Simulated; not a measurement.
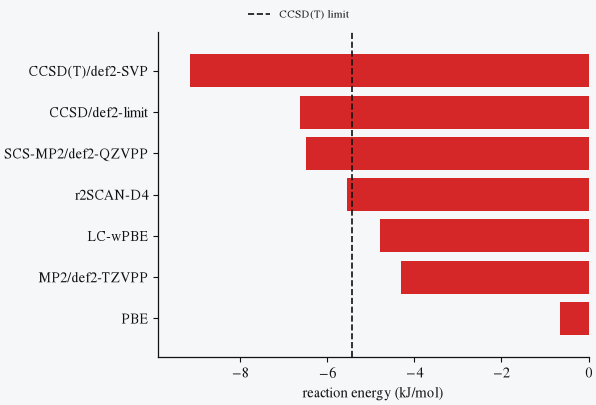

Electronic reaction energy of CH₈BNSi (CBN[SiH3]) + Si₂H₆O (O[SiH2][SiH3]) → CH₉BOSi₂ (CBO[SiH2][SiH3]) + SiNH₅ (N[SiH3]) (SMILES in brackets) at several levels (functionals in def2-TZVPP unless a basis is named), isolated molecules at PBE0-D4 triple-zeta geometries, minima by their frequencies, no zero-point or thermal terms. The line is frozen-core CCSD(T) at the basis limit (MP2 extrapolated from triple and quadruple zeta, plus CCSD(T) less MP2 in a smaller set). No dispersion term is added to LC-wPBE and PBE. The distance of CCSD(T)/def2-SVP, SCS-MP2/def2-QZVPP and MP2/def2-TZVPP to the limit includes basis error.

### What do zero-point energy and temperature add?

Zero-point change −2.6 kJ/mol; at 298.15 K and 1 bar the CCSD(T) limit plus thermal terms gives an enthalpy of reaction of −6.6 and a free energy of −9.6 kJ/mol (harmonic PBE0-D4 modes, ideal gas).

### Which level comes closest to the line (CCSD(T) limit), and which misses most?

Closest r2SCAN-D4 (−5.6 kJ/mol), against −5.4 kJ/mol; farthest PBE (−0.7 kJ/mol).

Note: one conformer of each flexible molecule.
